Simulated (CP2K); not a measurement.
**C2H6O2Si (SMILES COC(=O)[SiH3]): PM3**

Aim: the energy difference between two shapes of C2H6O2Si at PM3, from 2 runs. 

The calculation is run with CP2K 2026.2.

5 further runs of the same task are left out: 1 that didn't finish, 4 set aside as unsound or not needed.

## (1) The structure to begin with

C2H6O2Si has 11 atoms, charge 0, and is taken as a singlet. As SMILES, `COC(=O)[SiH3]`. The shape is that of a GFN2-xTB optimisation. This is one conformer, not always the lowest.

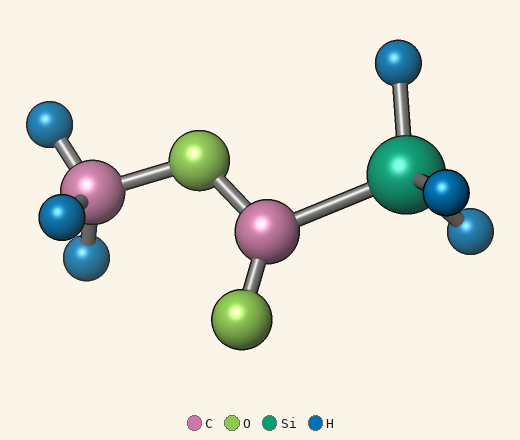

The structure, seen from a chosen angle (carbon pink, oxygen green, silicon teal, hydrogen blue).

## (2) The energy at PM3

File molecule.pdb:

```
HETATM    1 C    MOL A   1      -1.469  -1.201   0.661  1.00  0.00           C
HETATM    2 O    MOL A   1      -0.733  -0.023   0.347  1.00  0.00           O
HETATM    3 C    MOL A   1       0.471  -0.188  -0.213  1.00  0.00           C
HETATM    4 O    MOL A   1       0.944  -1.272  -0.453  1.00  0.00           O
HETATM    5 Si   MOL A   1       1.294   1.504  -0.574  1.00  0.00          SI
HETATM    6 H    MOL A   1      -1.673  -1.770  -0.248  1.00  0.00           H
HETATM    7 H    MOL A   1      -2.396  -0.872   1.124  1.00  0.00           H
HETATM    8 H    MOL A   1      -0.897  -1.829   1.347  1.00  0.00           H
HETATM    9 H    MOL A   1       0.443   2.530   0.019  1.00  0.00           H
HETATM   10 H    MOL A   1       2.631   1.479   0.016  1.00  0.00           H
HETATM   11 H    MOL A   1       1.386   1.643  -2.026  1.00  0.00           H
END
```

File run.inp:

```
&GLOBAL
 PROJECT_NAME run
 RUN_TYPE ENERGY
 PRINT_LEVEL MEDIUM
&END
&FORCE_EVAL
 METHOD Quickstep
 &DFT
  &QS
   METHOD PM3
   EPS_DEFAULT 1.0E-10
   &SE
    &COULOMB
     CUTOFF [angstrom] 50
     RC_RANGE [angstrom] 0
    &END
    &EXCHANGE
     CUTOFF [angstrom] 50
     RC_RANGE [angstrom] 0
    &END
   &END
  &END
  &POISSON
   PERIODIC NONE
   POISSON_SOLVER ANALYTIC
  &END
  # SCF settings
  &SCF
   SCF_GUESS ATOMIC
   EPS_SCF 1.0E-06
   MAX_SCF 80
   ADDED_MOS 4
   &DIAGONALIZATION
    ALGORITHM STANDARD
   &END
   &MIXING
    METHOD DIRECT_P_MIXING
    ALPHA 0.4
   &END
  &END
  # extra output
  &PRINT
   &MOMENTS
    PERIODIC F
    REFERENCE COM
    MAX_MOMENT 1
   &END
   &MO ON
    ENERGIES T
    OCCUPATION_NUMBERS T
    NDIGITS 6
    &EACH
     QS_SCF 0
    &END
    ADD_LAST NUMERIC
   &END
   &HIRSHFELD OFF
   &END
  &END
 &END
 &SUBSYS
  &CELL
   ABC 21 20.4 19.4
   PERIODIC NONE
  &END
  &TOPOLOGY
   COORD_FILE_NAME molecule.pdb
   COORD_FILE_FORMAT PDB
   CONN_FILE_FORMAT OFF
   &CENTER_COORDINATES
   &END
  &END
 &END
&END
```

Started as:

```sh
$ OMP_NUM_THREADS=1 cp2k.psmp -i run.inp -o run.out
```

Standard output:

```text
CP2K| version string:                                       CP2K version 2026.2
[...]
 GLOBAL| Method name                                                        CP2K
[...]
 GLOBAL| Run type                                                         ENERGY
[...]
                             - Atoms:                                         11
[...]
                             - Spherical basis functions:                     26
[...]
 Number of electrons:                                                         30
[...]
     1 P_Mix/Diag. 0.40E+00    0.0     0.82243143       -29.1156577719 -2.91E+01
[...]
    16 DIIS/Diag.  0.18E-06    0.0     0.00000030       -36.3459190578 -9.02E-12
  *** SCF run converged in    16 steps ***
  Core-core repulsion energy [eV]:                           2190.28221146858414
  Core Hamiltonian energy [eV]:                             -1554.54110444213370
  Two-electron integral energy [eV]:                        -3249.52772425484955
  Electronic energy [eV]:                                   -3179.30496656955847
  Total energy [eV]:                                         -989.02275510097411
  Atomic reference energy [eV]:                               985.61518749875142
  Heat of formation [kcal/mol]:                               -78.58038190739354
[...]
 SE_DIPOLE| Moment [Debye]          0.54674226      -1.72081454      -0.27654669
 SE_DIPOLE| Derivative [a.u.]       0.00000000       0.00000000       0.00000000
 ENERGY| Total FORCE_EVAL ( QS ) energy [hartree]            -36.345919057794610
[...]
```

It took 1.1 s on 1 thread of Intel Xeon Platinum 8488C (Sapphire Rapids), shared host; peak memory 0.19 GiB.

## (3) The distorted shape at the same level

File molecule.pdb:

```
HETATM    1 C    MOL A   1      -1.469  -1.245   0.591  1.00  0.00           C
HETATM    2 O    MOL A   1      -0.703   0.019   0.346  1.00  0.00           O
HETATM    3 C    MOL A   1       0.479  -0.127  -0.274  1.00  0.00           C
HETATM    4 O    MOL A   1       0.968  -1.191  -0.419  1.00  0.00           O
HETATM    5 Si   MOL A   1       1.271   1.579  -0.619  1.00  0.00          SI
HETATM    6 H    MOL A   1      -1.694  -1.889  -0.217  1.00  0.00           H
HETATM    7 H    MOL A   1      -2.422  -0.827   1.094  1.00  0.00           H
HETATM    8 H    MOL A   1      -0.870  -1.855   1.313  1.00  0.00           H
HETATM    9 H    MOL A   1       0.458   2.560   0.043  1.00  0.00           H
HETATM   10 H    MOL A   1       2.608   1.555   0.036  1.00  0.00           H
HETATM   11 H    MOL A   1       1.437   1.626  -2.079  1.00  0.00           H
END
```

File molecule.inp:

```
&GLOBAL
  PROJECT molecule
  RUN_TYPE ENERGY
  PRINT_LEVEL MEDIUM
&END GLOBAL
&FORCE_EVAL
  METHOD Quickstep
  &DFT
    &QS
      METHOD PM3
      EPS_DEFAULT 1.0E-10
      &SE
        &COULOMB
          CUTOFF [angstrom] 50
          RC_RANGE [angstrom] 0
        &END COULOMB
        &EXCHANGE
          CUTOFF [angstrom] 50
          RC_RANGE [angstrom] 0
        &END EXCHANGE
      &END SE
    &END QS
    ! no periodic images
    &POISSON
      PERIODIC NONE
      POISSON_SOLVER ANALYTIC
    &END POISSON
    &SCF
      SCF_GUESS ATOMIC
      EPS_SCF 1.0E-06
      MAX_SCF 80
      ADDED_MOS 4
      &DIAGONALIZATION
        ALGORITHM STANDARD
      &END DIAGONALIZATION
      &MIXING
        METHOD DIRECT_P_MIXING
        ALPHA 0.4
      &END MIXING
    &END SCF
    ! extra output
    &PRINT
      &MOMENTS
        PERIODIC F
        REFERENCE COM
        MAX_MOMENT 1
      &END MOMENTS
      &MO ON
        ENERGIES T
        OCCUPATION_NUMBERS T
        NDIGITS 6
        &EACH
          QS_SCF 0
        &END EACH
        ADD_LAST NUMERIC
      &END MO
      &HIRSHFELD OFF
      &END HIRSHFELD
    &END PRINT
  &END DFT
  ! structure
  &SUBSYS
    &CELL
      ABC 21 20.4 19.4
      PERIODIC NONE
    &END CELL
    &TOPOLOGY
      COORD_FILE_NAME molecule.pdb
      COORD_FILE_FORMAT PDB
      CONN_FILE_FORMAT OFF
      &CENTER_COORDINATES
      &END CENTER_COORDINATES
    &END TOPOLOGY
  &END SUBSYS
&END FORCE_EVAL
```

Started as:

```sh
$ OMP_NUM_THREADS=1 cp2k.psmp -i molecule.inp > molecule.out 2>&1
```

Standard output:

```text
CP2K| version string:                                       CP2K version 2026.2
[...]
 GLOBAL| Method name                                                        CP2K
[...]
 GLOBAL| Run type                                                         ENERGY
[...]
                             - Atoms:                                         11
[...]
                             - Spherical basis functions:                     26
[...]
 Number of electrons:                                                         30
[...]
     1 P_Mix/Diag. 0.40E+00    0.0     0.81207156       -29.1518531599 -2.92E+01
[...]
    17 DIIS/Diag.  0.18E-06    0.0     0.00000051       -36.3334589130 -8.73E-12
  *** SCF run converged in    17 steps ***
  Core-core repulsion energy [eV]:                           2181.12990791755283
  Core Hamiltonian energy [eV]:                             -1553.98450480873294
  Two-electron integral energy [eV]:                        -3231.65820085548376
  Electronic energy [eV]:                                   -3169.81360523647436
  Total energy [eV]:                                         -988.68369731892187
  Atomic reference energy [eV]:                               985.61518749875142
  Heat of formation [kcal/mol]:                               -70.76152308711357
[...]
 SE_DIPOLE| Moment [Debye]          0.59640992      -1.58445399       0.08689400
 SE_DIPOLE| Derivative [a.u.]       0.00000000       0.00000000       0.00000000
 ENERGY| Total FORCE_EVAL ( QS ) energy [hartree]            -36.333458913031684
[...]
```

Run time: 1.2 s. Hardware: 1 thread of Intel Xeon Platinum 8488C (Sapphire Rapids), shared host; peak memory 0.19 GiB.

## (4) Summary of results

At PM3:

| quantity | value |
| --- | --- |
| first shape: total energy | -36.34592 Eh |
| first shape: dipole moment | 1.83 D |
| first shape: HOMO energy | -10.17 eV |
| first shape: LUMO energy | -0.06 eV |
| first shape: HOMO–LUMO gap | 10.11 eV |
| first shape: heat of formation | -78.6 kcal/mol |
| distorted shape: total energy | -36.33346 Eh |
| distorted shape: dipole moment | 1.70 D |
| distorted shape: HOMO energy | -10.08 eV |
| distorted shape: LUMO energy | -0.01 eV |
| distorted shape: HOMO–LUMO gap | 10.07 eV |
| distorted shape: heat of formation | -70.8 kcal/mol |
| energy change with the atoms displaced | 0.339 eV |

With the atoms displaced the energy rises by 0.34 eV (7.8 kcal/mol). The first shape isn't relaxed at this level, so the change isn't measured from a minimum.
